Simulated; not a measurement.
# ZrPbO3 in I4/mcm, a phase reached by a soft mode: following an unstable mode, part 2 of 3

Aim: this structure of ZrPbO3 in I4/mcm, a phase reached by a soft mode is to be tested for unstable modes, and one is followed downhill.

DFT LDA, scalar-relativistic, plane waves, PAW; PAW set soft_1.

So far. Step 4 (The mode frozen in, largest atomic shift 0.22 Å): The run ends at a pressure of -0.27 GPa, with forces up to 0.19 eV/Å.

The structure was built from a prototype and need not be the compound's stable phase.

## Step 5: Energy along the mode, all amplitudes (two of the runs are shown above)

An imaginary frequency means negative curvature, so the energy should fall and then rise again as anharmonic terms take over.

Numbers from this step:

```
depth at the lowest point sampled  : 3.352 meV/atom
largest atomic shift at that point : 0.22 Å
```

The energy from the parent by largest atomic shift:

```csv
largest atomic shift (Å),energy from the parent (meV/atom)
0.000,0
0.040,-0.179
0.080,-0.689
0.140,-1.87
0.220,-3.35
0.320,-2.13
0.450,13.8
```

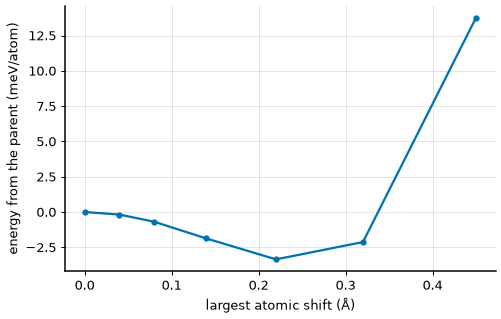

Energy from the parent against largest atomic shift.

Displacement at unit largest shift by atom:

```csv
atom,x (Å),y (Å),z (Å),size
Pb1,0.00,-0.16,0.00,0.16
Pb2,0.00,0.16,0.00,0.16
Zr3,0.00,0.00,0.00,0.00
Zr4,0.00,0.00,0.00,0.00
O5,0.00,0.00,0.54,0.54
O6,0.00,0.00,-0.54,0.54
O7,0.00,-1.00,0.00,1.00
O8,0.00,1.00,0.00,1.00
O9,0.00,0.00,-0.54,0.54
O10,0.00,0.00,0.54,0.54
```

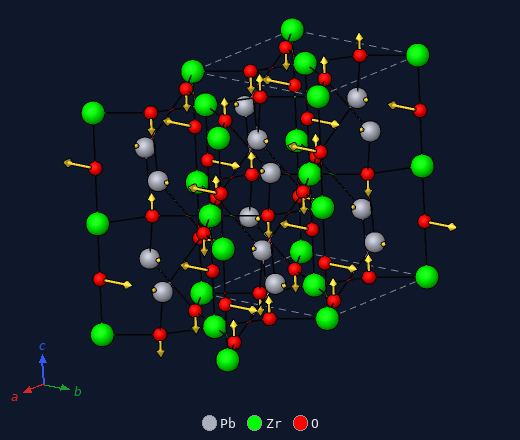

Displacement at unit largest shift as arrows, the longest 1 Å. 2×1×1 conventional cells are drawn. Some periodic images of atoms are drawn too.

The lowest of the steps tried is at 0.22 Å, 3.35 meV/atom below the parent; the bottom of the well need not coincide with a step.

## Step 6: Relaxing from the distorted cell

Starting from the lowest point found, all atoms and the cell are let go, so that strain and other modes of the same symmetry can join in.

File input.yaml:

```yaml
crystal:
  lattice:
    - [-2.8601501843, 2.8601501843, 4.1517477486]
    - [2.8601501843, -2.8601501843, 4.1517477486]
    - [2.8601501843, 2.8601501843, -4.1517477486]
  atoms:
    - { symbol: Pb, position: [0.743829259, 0.25, 0.493829259] }
    - { symbol: Pb, position: [0.256170741, 0.75, 0.506170741] }
    - { symbol: Zr, position: [0.0, 0.0, 0.0] }
    - { symbol: Zr, position: [0.5, 0.5, 0.0] }
    - { symbol: O, position: [0.7061151929, 0.2061151929, 0.8838298368] }
    - { symbol: O, position: [0.2938848071, 0.7938848071, 0.1161701633] }
    - { symbol: O, position: [0.7115404811, 0.75, -0.0384595189] }
    - { symbol: O, position: [0.2884595189, 0.25, 0.0384595189] }
    - { symbol: O, position: [0.1777146439, 0.2938848071, 0.5] }
    - { symbol: O, position: [0.8222853561, 0.7061151929, 0.5] }
kpoints:
  mp_grid: { grid: [8, 8, 8] }
hamiltonian:
  xc: lda
  pseudopotentials: { kind: paw, paw: { folder: soft_1 }, xc_functional: pbe }
scf:
  occupations: { method: fixed }
output:
  forces: true
  stress: true
  eigenvalues: true
relax:
  adjacent_minimum: "off"
  f_tol: 0.002
  max_steps: 120
  cell: { stress_tol: 0.03 }
```

Started as:

```sh
$ dft run input.yaml --threads 4 --pin off --max-ram 16384MiB --backend cpu --events-out ev --progress --plain --runs-dir out
```

Numbers of over 12 decimals in the logs are rounded to 6 here.

Log:

```text
[...]
Crystal: 10 atoms, lattice volume = 135.853 Å³
Basis set: ecut = 420 eV, 2677 PW (Γ)
Bands: 54, of which v1, the nominal top of the filled ones, is band 44 counted from 1 (43 counted from 0)
Symmetry: 4 space group operations
[...]
k-points: 150 of 512
[...]
SCF iter   1: F=—  HF=-34707.197081 eV  |F-HF|=—  |Δ(HF+E_count)|=         —  Δρ=5.35e-2  dr2=6.29e0  ethr=3.10e-3  ⟨swp⟩=5.0  Hψ=25945  notcnv=0  defer=1069
[...]
SCF iter   9: F=-34704.993702 eV  HF=-34704.993702 eV  |F-HF|=6.77e-9  |Δ(HF+E_count)|=   2.96e-8  Δρ=3.03e-6  dr2=1.73e-8  ethr=1.14e-10  ⟨swp⟩=13.2  Hψ=47971  notcnv=0
SCF 1 converged in 9 iterations: F = -34704.993702 eV  dr2 = 1.73e-8
[...]
relax step   1: F+E_penalty+E_count = -34704.99370178 eV  Δ(F+E_penalty+E_count) = +0.000e0 eV  max|allowed force component| = 1.909e-1 eV/Å  Δτ_max = 0.0000 Å  P = -0.267 GPa  Ω = 135.853 Å³  (9 SCF iters, dr2 threshold 1.00e-7 eV, accepted)
Crystal: 10 atoms, lattice volume = 135.858 Å³
Basis set: ecut = 420 eV, 2693 PW (Γ)
[...]
iter 1 solved again at ethr=8.31e-6 eV; its pass at ethr=3.10e-3 eV (dr2=7.32e-3 eV) is discarded
[...]
SCF iter   6: F=-34704.994398 eV  HF=-34704.994398 eV  |F-HF|=1.14e-7  |Δ(HF+E_count)|=   1.18e-6  Δρ=1.51e-5  dr2=2.65e-7  ethr=1.14e-9  ⟨swp⟩=12.6  Hψ=54208  notcnv=0
SCF 2 converged in 6 iterations: F = -34704.994398 eV  dr2 = 2.65e-7
relax step   2: F+E_penalty+E_count = -34704.99439751 eV  Δ(F+E_penalty+E_count) = -6.957e-4 eV  max|allowed force component| = 2.513e-1 eV/Å  Δτ_max = 0.0733 Å  P = +0.074 GPa  Ω = 135.858 Å³  energy of the carried Pulay correction = -1.574e-5 eV  (6 SCF iters, dr2 threshold 1.00e-6 eV, accepted)
Crystal: 10 atoms, lattice volume = 135.895 Å³
Basis set: ecut = 420 eV, 2689 PW (Γ)
[...]
SCF iter   6: F=-34705.011520 eV  HF=-34705.011521 eV  |F-HF|=1.06e-7  |Δ(HF+E_count)|=   2.91e-7  Δρ=1.16e-5  dr2=1.61e-7  ethr=1.14e-9  ⟨swp⟩=13.2  Hψ=48610  notcnv=0
SCF 3 converged in 6 iterations: F = -34705.011520 eV  dr2 = 1.61e-7
relax step   3: F+E_penalty+E_count = -34705.01152047 eV  Δ(F+E_penalty+E_count) = -1.712e-2 eV  max|allowed force component| = 1.029e-1 eV/Å  Δτ_max = 0.0357 Å  P = -0.059 GPa  Ω = 135.895 Å³  energy of the carried Pulay correction = -1.178e-4 eV  (6 SCF iters, dr2 threshold 1.00e-6 eV, accepted)
[...]
relax step   4: F+E_penalty+E_count = -34705.02311086 eV  Δ(F+E_penalty+E_count) = -1.159e-2 eV  max|allowed force component| = 2.582e-2 eV/Å  Δτ_max = 0.0783 Å  P = +0.047 GPa  Ω = 135.945 Å³  energy of the carried Pulay correction = -2.552e-4 eV  (7 SCF iters, dr2 threshold 6.61e-7 eV, accepted)
[...]
relax step   5: F+E_penalty+E_count = -34705.02451980 eV  Δ(F+E_penalty+E_count) = -1.409e-3 eV  max|allowed force component| = 3.147e-3 eV/Å  Δτ_max = 0.0249 Å  P = -0.091 GPa  Ω = 136.077 Å³  energy of the carried Pulay correction = -6.244e-4 eV  (6 SCF iters, dr2 threshold 3.07e-7 eV, accepted)
[...]
relax step   6: F+E_penalty+E_count = -34705.02483711 eV  Δ(F+E_penalty+E_count) = -3.173e-4 eV  max|allowed force component| = 6.985e-4 eV/Å  Δτ_max = 0.0049 Å  P = +0.018 GPa  Ω = 135.995 Å³  energy of the carried Pulay correction = -3.958e-4 eV  (6 SCF iters, dr2 threshold 8.53e-8 eV, accepted)
[...]
relax step   7: F+E_penalty+E_count = -34705.02574844 eV  Δ(F+E_penalty+E_count) = -9.113e-4 eV  max|allowed force component| = 6.691e-4 eV/Å  Δτ_max = 0.0000 Å  P = +0.028 GPa  Ω = 135.995 Å³  stress off target by 8.31e-2 GPa  SCF on the basis re-selected at this cell (its energy is not comparable with the rows above)  (6 SCF iters)
[...]
relax step   8: F+E_penalty+E_count = -34705.02572468 eV  Δ(F+E_penalty+E_count) = +2.376e-5 eV  max|allowed force component| = 2.904e-4 eV/Å  Δτ_max = 0.0030 Å  P = -0.002 GPa  Ω = 136.016 Å³  energy of the carried Pulay correction = -5.648e-5 eV  (6 SCF iters, dr2 threshold 1.73e-8 eV, accepted)
[...]
SCF iter   5: F=-34705.025806 eV  HF=-34705.025806 eV  |F-HF|=0.00e0  |Δ(HF+E_count)|=  2.18e-11  Δρ=9.55e-8  dr2=1.08e-11  ethr=1.00e-12  ⟨swp⟩=11.2  Hψ=39572  notcnv=0
SCF 9 converged in 5 iterations: F = -34705.025806 eV  dr2 = 1.08e-11
relax step   9: F+E_penalty+E_count = -34705.02580625 eV  Δ(F+E_penalty+E_count) = -8.158e-5 eV  max|allowed force component| = 2.848e-4 eV/Å  Δτ_max = 0.0000 Å  P = -0.002 GPa  Ω = 136.016 Å³  stress off target by 3.68e-3 GPa  SCF on the basis re-selected at this cell (its energy is not comparable with the rows above)  (5 SCF iters)
[...]
SCF converged after 5 iterations
Free energy (F): -34705.025806 eV
[...]
Internal energy: -34705.025806 eV  (E = F + TS)
E sigma→0 (E₀):  -34705.025806 eV
Fermi energy:    10.573440 eV
[...]
--- Forces (eV/Å), atoms counted from 1 ---
  atom   1  Pb     0.00000000     0.00028483     0.00000000
  atom   2  Pb    -0.00000000    -0.00028483     0.00000000
  atom   3  Zr    -0.00000000     0.00000000     0.00000000
  atom   4  Zr    -0.00000000     0.00000000     0.00000000
  atom   5  O      0.00028139     0.00023457     0.00027571
  atom   6  O     -0.00028139    -0.00023457    -0.00027571
  atom   7  O     -0.00000000    -0.00001937    -0.00000000
  atom   8  O      0.00000000     0.00001937     0.00000000
  atom   9  O     -0.00028139     0.00023457    -0.00027571
  atom  10  O      0.00028139    -0.00023457     0.00027571
  max |Σ_I F_I| component: 0.00e0 eV/Å
--- Stress (GPa, compression-positive) ---
       -0.003494      -0.000000      -0.000436
       -0.000000      -0.000221       0.000000
       -0.000436       0.000000      -0.002662
  P = ⅓ Tr σ = -0.0021 GPa (-0.021 kbar)
--- Band table (eV; the first three rows and the last of 150) ---
  k-point 0: bands = [... 40 lower, 9.6018, 9.6512, 9.6532, 9.8168, 13.6732, 13.6982, 13.8805, 16.2499, ... 6 higher]
  k-point 1: bands = [... 40 lower, 9.4822, 9.6451, 9.6714, 9.9183, 13.6791, 13.9776, 14.1490, 15.7967, ... 6 higher]
  k-point 2: bands = [... 40 lower, 9.4303, 9.5140, 9.5355, 9.9706, 13.6628, 14.4773, 14.6499, 14.7784, ... 6 higher]
  k-point 149: bands = [... 40 lower, 9.1688, 9.4271, 9.5365, 10.5734, 13.6853, 13.9665, 14.7311, 14.7367, ... 6 higher]
--- Relaxed structure (7 steps of the walk, 7 accepted, 2 SCFs on fresh bases) ---
  F+E_penalty+E_count = -34705.02580625 eV   max|allowed force component| = 2.848e-4 eV/Å   (the final SCF, on the basis selected at the relaxed cell)
  cell:  # Å, volume = 136.0158 Å³
    - [-2.885885, 2.886867, 4.129051]
    - [2.841052, -2.886867, 4.098166]
    - [2.885885, 2.886867, -4.129051]
  atoms:
    - { symbol: Pb, position: [0.739971, 0.25, 0.489971] }
    - { symbol: Pb, position: [0.260029, 0.750000, 0.510029] }
    - { symbol: Zr, position: [0, 0, 0] }
    - { symbol: Zr, position: [0.5, 0.500000, -5.984795992119984e-17] }
    - { symbol: O, position: [0.726143, 0.226056, 0.904814] }
    - { symbol: O, position: [0.273857, 0.773944, 0.095186] }
    - { symbol: O, position: [0.693339, 0.75, -0.056661] }
    - { symbol: O, position: [0.306661, 0.250000, 0.056661] }
    - { symbol: O, position: [0.178758, 0.273944, 0.500087] }
    - { symbol: O, position: [0.821242, 0.726056, 0.499913] }
```

Wall time 2.8 min (4 threads of Arm Neoverse V1, shared host); peak memory 1 GiB; 11 min of CPU time.

Step by step:

```csv
step,energy less that of the first step (eV),largest force component (eV/Å),pressure (GPa),volume (Å³)
1,0.0000,0.1909,-0.27,135.85
2,-0.0007,0.2513,0.07,135.86
3,-0.0178,0.1029,-0.06,135.90
4,-0.0294,0.0258,0.05,135.94
5,-0.0308,0.0031,-0.09,136.08
6,-0.0311,0.0007,0.02,136.00
7*,-0.0320,0.0007,0.03,136.00
8,-0.0320,0.0003,0.00,136.02
9*,-0.0321,0.0003,0.00,136.02
```

Relaxation steps marked * repeat the geometry before them on a plane-wave basis chosen anew for their cell, so energy and pressure can jump there.

The run keeps the 4 symmetry operations that it works with, so distortions that break them were not tested.

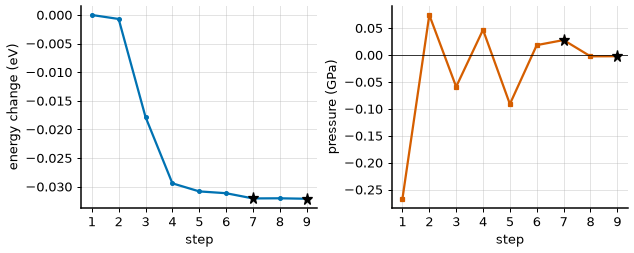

Energy and pressure along the relaxation. Stars mark steps on a basis chosen anew.

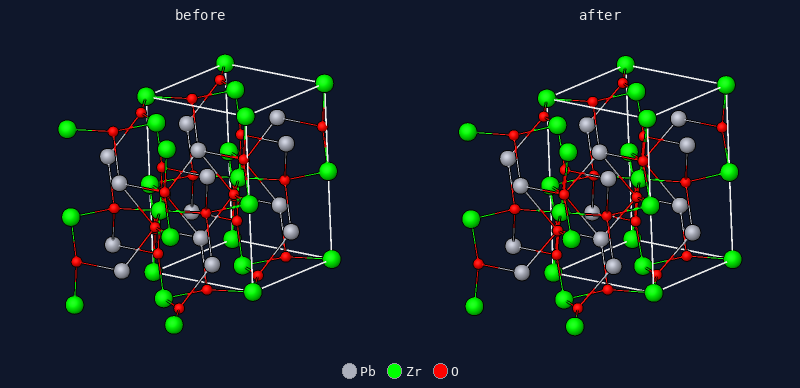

The structure before and after the relaxation, drawn at the same scale.

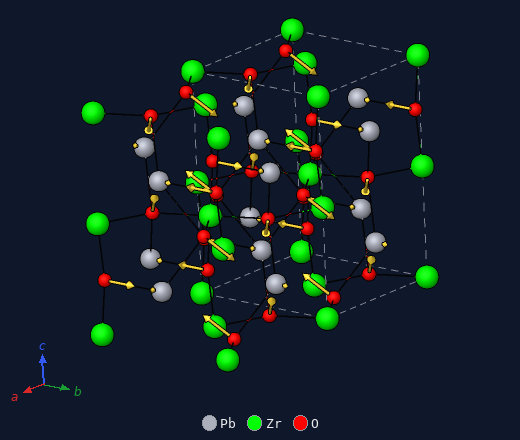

Displacements in the relaxation, exaggerated, measured against the changing cell; the longest in the cell stands for 0.12 Å. 2×1×1 conventional cells are drawn. Some periodic images of atoms are drawn too.

```csv
cell as run,before,after,change
a (Å),5.796,5.806,+0.2 %
b (Å),5.796,5.762,-0.6 %
c (Å),5.796,5.806,+0.2 %
α (°),120.87,120.65,-0.2 %
β (°),120.87,120.37,-0.4 %
γ (°),88.51,89.33,+0.9 %
volume (Å³/atom),13.59,13.60,+0.1 %
```

The atoms that moved most (Å, as changes of fractional coordinates times the final cell):

```csv
atom,dx,dy,dz,length
O10,0.059,-0.061,0.078,0.115
O5,0.059,0.061,0.078,0.115
O6,-0.059,-0.061,-0.078,0.115
O9,-0.059,0.061,-0.078,0.115
O7,0.000,-0.105,0.000,0.105
O8,0.000,0.105,0.000,0.105
Pb1,0.000,-0.022,0.000,0.022
Pb2,0.000,0.022,0.000,0.022
```

Numbers from this step:

| Quantity | Value |
| --- | --- |
| pressure | -0.002126 GPa |
| gap on the k-mesh | 2.396 eV |
| volume per atom | 13.60 Å³ |

The distorted start has space group C2/c; the relaxation ends in C2/c.

## Step 7: The new phase in its own primitive cell

The relaxed structure is symmetrised, reduced to its primitive cell and relaxed tightly, as its phonons need.

File input.yaml:

```yaml
crystal:
  lattice:
    - [4.9866361809, -2.886867273, 0.0]
    - [4.9866361809, 2.886867273, 0.0]
    - [-3.2374437189, 0.0, 4.7241637679]
  atoms:
    - { symbol: Pb, position: [0.7600287795, 0.2399712205, 0.75] }
    - { symbol: Pb, position: [0.2399712205, 0.7600287795, 0.25] }
    - { symbol: Zr, position: [0.0, 0.5, 0.5] }
    - { symbol: Zr, position: [0.5, 0.0, 0.0] }
    - { symbol: O, position: [0.3212419549, 0.226142705, 0.3213289013] }
    - { symbol: O, position: [0.6787580451, 0.773857295, 0.6786710987] }
    - { symbol: O, position: [0.8066607245, 0.1933392755, 0.25] }
    - { symbol: O, position: [0.1933392755, 0.8066607245, 0.75] }
    - { symbol: O, position: [0.773857295, 0.6787580451, 0.1786710987] }
    - { symbol: O, position: [0.226142705, 0.3212419549, 0.8213289013] }
kpoints:
  mp_grid: { grid: [6, 6, 6] }
hamiltonian:
  xc: lda
  pseudopotentials: { kind: paw, paw: { folder: soft_1 }, xc_functional: pbe }
scf:
  occupations: { method: fixed }
output:
  forces: true
  stress: true
  eigenvalues: true
relax:
  adjacent_minimum: "off"
  f_tol: 0.001
  max_steps: 60
  cell: { stress_tol: 0.01 }
```

Log:

```text
[...]
Crystal: 10 atoms, lattice volume = 136.016 Å³
Basis set: ecut = 420 eV, 2693 PW (Γ)
Bands: 54, of which v1, the nominal top of the filled ones, is band 44 counted from 1 (43 counted from 0)
Symmetry: 4 space group operations
[...]
k-points: 68 of 216
[...]
- { symbol: Zr, position: [0.0, 0.5, 0.5] }
    - { symbol: Zr, position: [0.5, 0.0, 0.0] }
    - { symbol: O, position: [0.3212419549, 0.226142705, 0.3213289013] }
    - { symbol: O, position: [0.6787580451, 0.773857295, 0.6786710987] }
    - { symbol: O, position: [0.806661, 0.193339, 0.25] }
    - { symbol: O, position: [0.193339, 0.806661, 0.75] }
    - { symbol: O, position: [0.773857, 0.6787580451, 0.1786710987] }
    - { symbol: O, position: [0.226142705, 0.3212419549, 0.8213289013] }
[key lines of the parts left out:]
SCF converged after 7 iterations
Free energy (F): -34705.025806 eV
Fermi energy:    10.573446 eV
P = ⅓ Tr σ = -0.0020 GPa (-0.020 kbar)
```

Wall time 20 s (4 threads); peak memory 0.71 GiB; 78 s of CPU time.

Little changed from the start: no atom moved by 0.005 Å and no cell edge by 0.1 %.

Numbers from this step:

```yaml
pressure: -0.002036 GPa
direct_gap_on_mesh: 2.503 eV
```

The largest force component left is 0.39 meV/Å and the pressure is -0.002 GPa, within the tolerances set. The cell now holds 13.60 Å³/atom.

(Part 2 of 3 ends here.)

[Logs are printed without paths, hosts, clocks, repeated set-up lines and the standing remarks that a program may print on its own settings, such as how far it seeks lower states.]

[Hosts, paths, dates, database ids (printed as entryN), source tags and the programs' standing remarks are cut or masked in the printed files.]
